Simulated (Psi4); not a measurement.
GeCl₂, SMILES Cl[Ge]Cl, singlet, geometry in Å:

```xyz
3

Cl    -0.0698    -1.7143     0.4250
Ge    -0.4222     0.0673    -0.8341
Cl     0.4932     1.6468     0.4113
```

Unscaled harmonic wavenumbers and double-harmonic intensities, B3LYP/def2-SVP (dispersion D3(BJ)) with Psi4 1.11, at a geometry relaxed at this level, isolated molecule. Lorentzian lines of 10 cm⁻¹ full width. Close modes add up in the curve.

Predict the infrared spectrum.

The most intense lines lie at 386.4 cm⁻¹ (102.0 km/mol), 398.4 cm⁻¹ (45.7 km/mol) and 152.0 cm⁻¹ (2.2 km/mol). It has no imaginary mode, so it is a minimum.

| cm⁻¹ | km/mol |
| --- | --- |
| 152.0 | 2.2 |
| 386.4 | 102.0 |
| 398.4 | 45.7 |

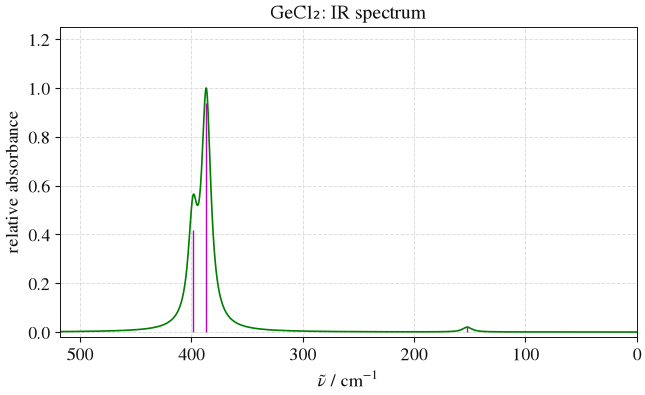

Known limits of this run: closed-shell singlet; other spin states weren't compared here; double-zeta basis.

The Psi4 run behind this (3 atoms in its input) took 23 s of wall time on one thread of Intel Xeon 6975P-C (Granite Rapids). The host was shared with other jobs, which can slow a run.
